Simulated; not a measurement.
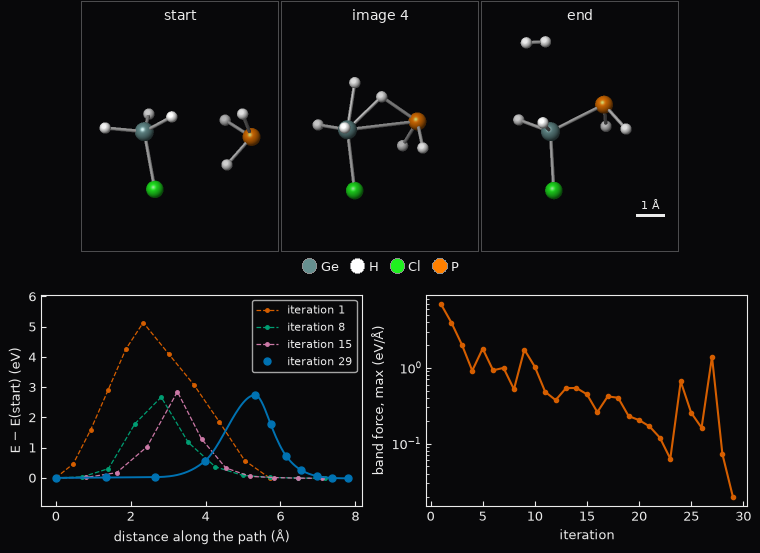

A nudged-elastic-band calculation for GePH₆Cl, made up at the start of GeH3Cl and PH3. Images are numbered from 0 (start) to 10 (end). The plot follows the band through its iterations. A ball-and-stick model, seen at a tilt.

These are results of an electronic-structure code, RKS PBE0-D4/def2-SVP, not measurements. Settings: 9 movable images; climbing image; force threshold 0.05 eV/Å; iteration limit 60; starting path through a guess of the saddle point.

Question: Judge this run.

Answer: The result is final at these settings. The band converged in 29 iterations. The largest component of the band force went from 6.9 to 0.02 eV/Å. The climbing image converged on the top of the path. Its vibrational analysis gives one imaginary mode (1398i cm⁻¹), as a transition state must have. The first iteration put the highest image at 5.14 eV. The energy climbs by 2.74 eV to image 4 and then falls by 2.75 eV, so the end point sits at −0.01 eV.

Limits of the set-up: the start holds two separate molecules, 2.9 Å apart at their closest, whose relative position is a soft coordinate.

The run took 13 min on 2 threads of Intel(R) Xeon(R) Processor @ 2.70GHz (shared host), peak memory 0.25 GiB.
